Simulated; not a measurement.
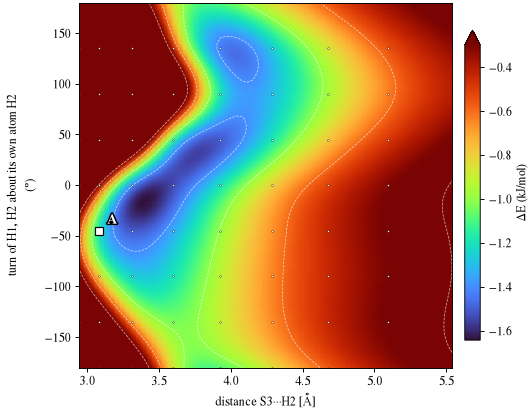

The pair H₂···CS₂. The turn is about an axis along (−0.68, 0.74, 0.01) in the frame of the relaxed pair, normal to the line between the partners. First axis: distance S3···H2. Second axis: turn of H1, H2 about its own atom H2. The grid has 9 × 8 points. Points are written as (first, second). Energies are in kJ/mol, from the two partners far apart, frozen as in the relaxed pair, each in its own basis (no counterpoise correction). Computed with an electronic-structure code, RKS r2SCAN0-D4/def2-TZVPD.

Drawn: a smooth colour map with a few white contour lines, dots at the grid points, one colour for all values above the top of the scale, the point A. Between grid points the surface is interpolated.

### Is A at rest? If not, where is it pushed?

A, at (3.082 Å, −45°), is not a stationary point. The computed force is 3.2 kJ/mol for each Å towards larger values of distance S3···H2 and 0.00087 kJ/mol for each degree towards smaller values of the second coordinate.

Time and hardware: the run behind this (5 atoms in its input) took 13 min of wall time on one thread of Arm Neoverse V1. Launch command: `dft run input.yaml --threads 1 --pin off --max-ram 2560MiB --backend cpu --events-out ev --progress --plain --runs-dir out`. The host was shared, and the program was a development build.
